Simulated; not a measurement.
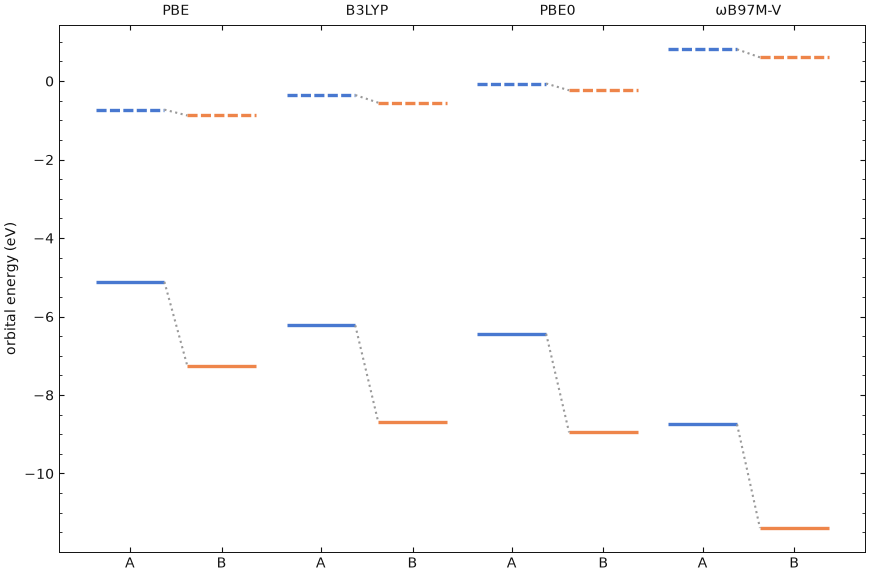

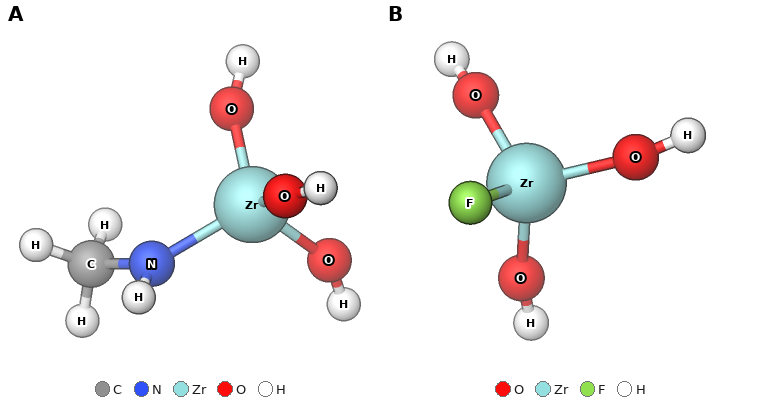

One change: A, CH₇NO₃Zr (SMILES C[NH][Zr]([OH])([OH])[OH]), becomes B, ZrH₃O₃F (SMILES [OH][Zr]([OH])([OH])[F]). CH₄N (bound through N) on Zr is replaced by F. HOMO (solid) and LUMO (dashed) computed in def2-TZVPP at PBE0-D4/def2-TZVP geometries, both minima by their frequencies, gas phase. Empty levels above zero depend strongly on the basis.

Q: What does the change do to HOMO and LUMO?

A: PBE: the HOMO falls by 2.14 eV, the LUMO falls by 0.15 eV, and the separation goes from 4.39 to 6.38 eV. B3LYP: the HOMO falls by 2.46 eV, the LUMO falls by 0.19 eV, and the separation goes from 5.87 to 8.13 eV. PBE0: the HOMO falls by 2.51 eV, the LUMO falls by 0.17 eV, and the separation goes from 6.38 to 8.72 eV. ωB97M-V: the HOMO falls by 2.64 eV, the LUMO falls by 0.21 eV, and the separation goes from 9.56 to 11.99 eV.

Q: Do the functionals agree on the effect?

A: They agree on the direction for both levels; the HOMO shift lies between −2.64 and −2.14 eV and the LUMO shift between −0.21 and −0.15 eV, while the separations themselves differ by up to 5.6 eV between functionals.

Note: core potentials past krypton; one conformer of each flexible molecule.
